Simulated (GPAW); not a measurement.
# Bi chain with a Sn atom on top of one atom: one junction, four ways to compute it

The conductance of a Bi chain with a Sn atom on top of one atom at zero bias, for electrons of each energy, on one geometry (GPAW), by PBE and DZP basis; PBE and SZP basis; PBE and SZ basis; RPBE and DZP basis. SZ, SZP and DZP are atomic-orbital bases of growing size. The atoms stand where they were built, without relaxation. Spin–orbit coupling is left out, which changes the bands of Bi strongly. Both spins are treated alike.

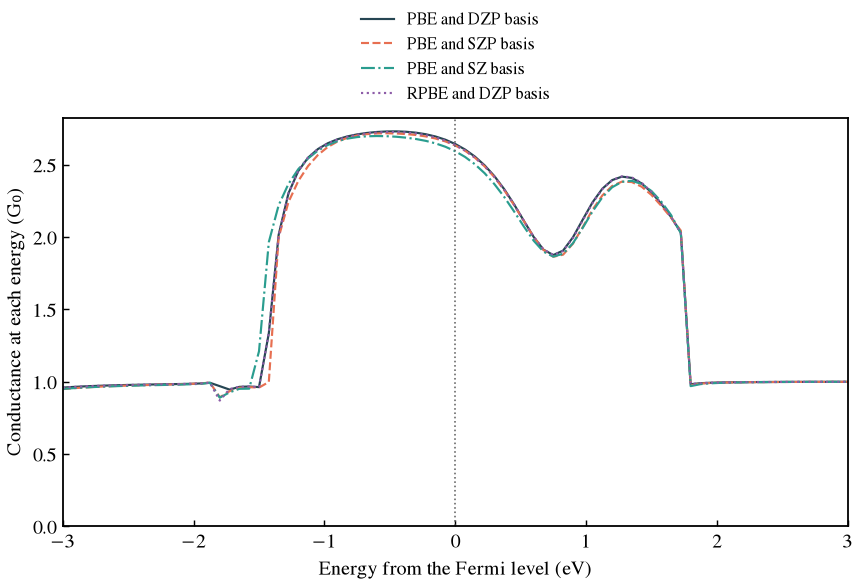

| run | conductance at the Fermi level (G₀ = 2e²/h) |
| --- | --- |
| PBE and DZP basis | 2.64 |
| PBE and SZP basis | 2.63 |
| PBE and SZ basis | 2.59 |
| RPBE and DZP basis | 2.64 |

At the Fermi level the conductances lie within 2 % of each other. The largest difference from the first one anywhere in the window is 0.63 G₀.

Wall times in the study that this comes from, which may hold more runs than are used here (GPAW, transmission, SnBi9, 10 atoms, k-mesh 1×1×3, transverse mesh 1×1), all on 1 thread of Arm Neoverse N1, shared host:

| level | basis | wall time |
| --- | --- | --- |
| PBE, LCAO | dzp | 50 s |
| PBE, LCAO | szp(dzp) | 44 s |
| PBE, LCAO | sz(dzp) | 31 s |
| RPBE, LCAO | dzp | 50 s |
